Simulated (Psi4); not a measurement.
C₂H₄: single-point calculation

C₂H₄, SMILES C=C, computed with CAM-B3LYP/def2-SVP, RKS (Psi4 1.11).

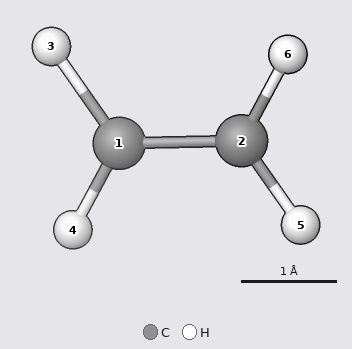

Figure 1. The input geometry (ball-and-stick view, seen at a tilt; atoms are numbered from 1 in the order of the input). Bond lengths as drawn: C–C 1.32 Å and C–H 1.08 to 1.25 Å.

Input (calc.inp)
```
memory 1600 MB

molecule {
  0 1
  C     -0.19908265    -0.99029586    -0.48294219
  C      0.13148714     1.42832681     0.05682029
  H      0.06043344    -2.66969169     1.15072983
  H     -0.70930870    -1.61231811    -2.36828415
  H     -0.09448631     2.88870716    -1.36372464
  H      0.64175099     2.05033017     1.94214335
  units bohr
  symmetry c1
}

set {
  basis def2-SVP
}

e_tot, wfn = energy('cam-b3lyp', return_wfn=True)
```

Run as:
```bash
psi4 -i calc.inp -o calc.out -n 1
```

What the program printed
```
Psi4 1.11 release

   => Loading Basis Set <=

    Name: DEF2-SVP
    Role: ORBITAL
    Keyword: BASIS

         ---------------------------------------------------------
                                   SCF
                              RKS Reference
                        1 Threads,   1525 MiB Core
         ---------------------------------------------------------

  ==> Geometry <==

    Molecular point group: c1
    Full point group: C1

    Geometry (in Bohr), charge = 0, multiplicity = 1:

       Center              X                  Y                   Z               Mass
    ------------   -----------------  -----------------  -----------------  -----------------
         C           -0.166492231366    -1.201436269627    -0.277543238105    12.000000000000
         C            0.164077558634     1.217186400373     0.262219241895    12.000000000000
         H            0.093023858634    -2.880832099627     1.356128781895     1.007825032230
         H           -0.676718281366    -1.823458519627    -2.162885198105     1.007825032230
         H           -0.061895891366     2.677566750373    -1.158325688105     1.007825032230
         H            0.674341408634     1.839189760373     2.147542301895     1.007825032230

  Running in c1 symmetry.

  Rotational constants: A =      4.54793  B =      1.00134  C =      0.82066 [cm^-1]
  Rotational constants: A = 136343.50302  B =  30019.55357  C =  24602.64427 [MHz]
  Nuclear repulsion =   32.975377141407016

  Charge       = 0
  Multiplicity = 1
  Electrons    = 16
  Nalpha       = 8
  Nbeta        = 8

  ==> Algorithm <==

  SCF Algorithm Type is DF.
  DIIS enabled.
  MOM disabled.
  Fractional occupation disabled.
  Guess Type is SAD.
  Energy threshold   = 1.00e-06
  Density threshold  = 1.00e-06
  Integral threshold = 1.00e-12

  ==> Primary Basis <==

  Basis Set: DEF2-SVP
    Blend: DEF2-SVP
    Number of shells: 24
    Number of basis functions: 48
    Number of Cartesian functions: 50
    Spherical Harmonics?: true
    Max angular momentum: 2

  ==> DFT Potential <==

   => LibXC <=

    Version 7.1.2

   => Composite Functional: CAM-B3LYP <=

    CAM-B3LYP Hyb-GGA Exchange-Correlation Functional

    Deriv               =              1
    GGA                 =           TRUE
    Meta                =          FALSE

    Exchange Hybrid     =           TRUE
    MP2 Hybrid          =          FALSE

   => Exchange Functionals <=

    0.3500         Becke 88 [omega = 0.3300]
    0.4600   Short-range recipe for B88 functional - erf [omega = 0.3300]

   => Exact (HF) Exchange <=

    0.4600            HF,LR [omega = 0.3300]
    0.1900               HF

   => Correlation Functionals <=

    0.1900   Vosko, Wilk & Nusair (VWN5)
    0.8100   Lee, Yang & Parr

   => LibXC Density Thresholds  <==

    XC_HYB_GGA_XC_CAM_B3LYP:  1.00E-14

   => Molecular Quadrature <=

    Radial Scheme          =       TREUTLER
    Pruning Scheme         =           NONE
    Nuclear Scheme         =       TREUTLER

    Blocking Scheme        =         OCTREE
    BS radius alpha        =              1
    Pruning alpha          =              1
    Radial Points          =             75
    Spherical Points       =            302
    Total Points           =         130384
    Total Blocks           =           1055
    Max Points             =            256
    Max Functions          =             48
    Weights Tolerance      =       1.00E-15

   => Loading Basis Set <=

    Name: (DEF2-SVP AUX)
    Role: JKFIT
    Keyword: DF_BASIS_SCF

  ==> Integral Setup <==

  DFHelper Memory: AOs need 0.012 GiB; user supplied 0.944 GiB.
  SCF_SUBTYPE=INCORE selected. In-core MEM_DF algorithm will be used.
  Using in-core AOs.

  ==> MemDFJK: Density-Fitted J/K Matrices <==

    J tasked:                   Yes
    K tasked:                   Yes
    wK tasked:                  Yes
    Omega:                3.300E-01
    Memory [MiB]:               967
    Algorithm:                 Core
    Schwarz Cutoff:           1E-12
    Mask sparsity (%):       0.0000
    Fitting Condition:        1E-10

   => Auxiliary Basis Set <=

  Basis Set: (DEF2-SVP AUX)
    Blend: DEF2-UNIVERSAL-JKFIT
    Number of shells: 74
    Number of basis functions: 222
    Number of Cartesian functions: 258
    Spherical Harmonics?: true
    Max angular momentum: 4

  Cached 100.0% of DFT collocation blocks in 0.173 [GiB].

  Minimum eigenvalue in the overlap matrix is 3.8411405367E-03.
  Reciprocal condition number of the overlap matrix is 7.7380381446E-04.
    Using symmetric orthogonalization.

  ==> Pre-Iterations <==

  SCF Guess: Superposition of Atomic Densities via on-the-fly atomic UHF (no occupation information).

   -------------------------
    Irrep   Nso     Nmo
   -------------------------
     A         48      48
   -------------------------
    Total      48      48
   -------------------------

  ==> Iterations <==

                           Total Energy        Delta E     RMS |[F,P]|

   @DF-RKS iter SAD:   -77.84023437649023   -7.78402e+01   0.00000e+00
   @DF-RKS iter   1:   -78.33005647352539   -4.89822e-01   9.94900e-03 ADIIS/DIIS
   @DF-RKS iter   2:   -78.37774506889383   -4.76886e-02   8.14649e-03 ADIIS/DIIS
   @DF-RKS iter   3:   -78.46387472503359   -8.61297e-02   1.74843e-04 ADIIS/DIIS
   @DF-RKS iter   4:   -78.46393222725108   -5.75022e-05   9.32891e-05 DIIS
   @DF-RKS iter   5:   -78.46394127476542   -9.04751e-06   3.40562e-05 DIIS
   @DF-RKS iter   6:   -78.46394275880311   -1.48404e-06   2.36331e-06 DIIS
   @DF-RKS iter   7:   -78.46394276897857   -1.01755e-08   4.23612e-07 DIIS
  Energy and wave function converged.

  ==> Post-Iterations <==

   Electrons on quadrature grid:
      Ntotal   =   15.9999962512 ; deviation = -3.749e-06

    Orbital Energies [Eh]
    ---------------------

    Doubly Occupied:

       1A    -10.273436     2A    -10.260447     3A     -0.832172
       4A     -0.637875     5A     -0.531470     6A     -0.484696
       7A     -0.407078     8A     -0.338345

    Virtual:

       9A      0.062358    10A      0.115991    11A      0.141159
      12A      0.159157    13A      0.228023    14A      0.381476
      15A      0.447248    16A      0.489131    17A      0.499283
      18A      0.543972    19A      0.597190    20A      0.635248
      21A      0.672423    22A      0.723997    23A      0.733512
      24A      0.751079    25A      0.885084    26A      1.108620
      27A      1.247163    28A      1.311507    29A      1.347595
      30A      1.576821    31A      1.673015    32A      1.706893
      33A      1.754842    34A      1.774050    35A      1.835620
      36A      1.885699    37A      1.957939    38A      2.114307
      39A      2.176160    40A      2.255800    41A      2.410202
      42A      2.429256    43A      2.553419    44A      2.664527
      45A      2.827461    46A      2.883846    47A      3.091964
      48A      3.369347

    Final Occupation by Irrep:
              A
    DOCC [     8 ]
    NA   [     8 ]
    NB   [     8 ]

  @DF-RKS Final Energy:   -78.46394276897857

   => Energetics <=

    Nuclear Repulsion Energy =             32.9753771414070158
    One-Electron Energy =                -169.4206568367204682
    Two-Electron Energy =                  66.7037593540246831
    DFT Exchange-Correlation Energy =      -8.7224224276898052
    Empirical Dispersion Energy =           0.0000000000000000
    VV10 Nonlocal Energy =                  0.0000000000000000
    Total Energy =                        -78.4639427689785691

Computation Completed

Properties will be evaluated at   0.000000,   0.000000,   0.000000 [a0]

Properties computed using the SCF density matrix

 Multipole Moments:

 ------------------------------------------------------------------------------------
     Multipole            Electronic (a.u.)      Nuclear  (a.u.)        Total (a.u.)
 ------------------------------------------------------------------------------------

 L = 1.  Multiply by 2.5417464519 to convert [e a0] to [Debye]
 Dipole X            :         -0.0165336            0.0142631           -0.0022706
 Dipole Y            :          0.1220718           -0.0930333            0.0290385
 Dipole Z            :         -0.1094976            0.0905162           -0.0189814
 Magnitude           :                                                    0.0347661

 ------------------------------------------------------------------------------------

	total time  =          2 seconds =       0.03 minutes

    Psi4 run time: 0:00:01.97
```

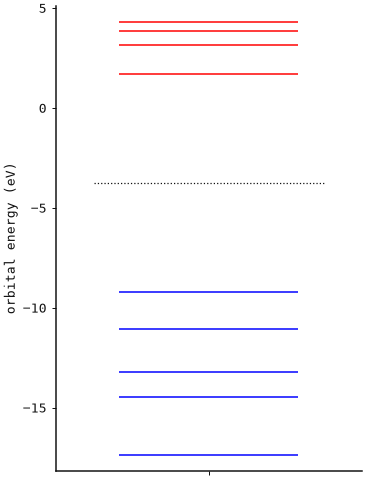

Figure 2. Orbital energies near the frontier; the dotted line parts filled from empty levels, and levels within 0.02 eV of each other stand side by side. Highest filled −9.21 eV, lowest empty 1.70 eV, 10.91 eV apart.

Results in brief

```tsv
quantity	value
outcome	converged
total energy	−78.463943 hartree
basis functions	48
HOMO	−9.21 eV
LUMO	1.70 eV
dipole moment	0.09 D
hardware	1 thread of Intel Xeon (Granite Rapids), 64 GiB of memory available, shared host
wall time	2.7 s
peak memory	0.39 GiB
```
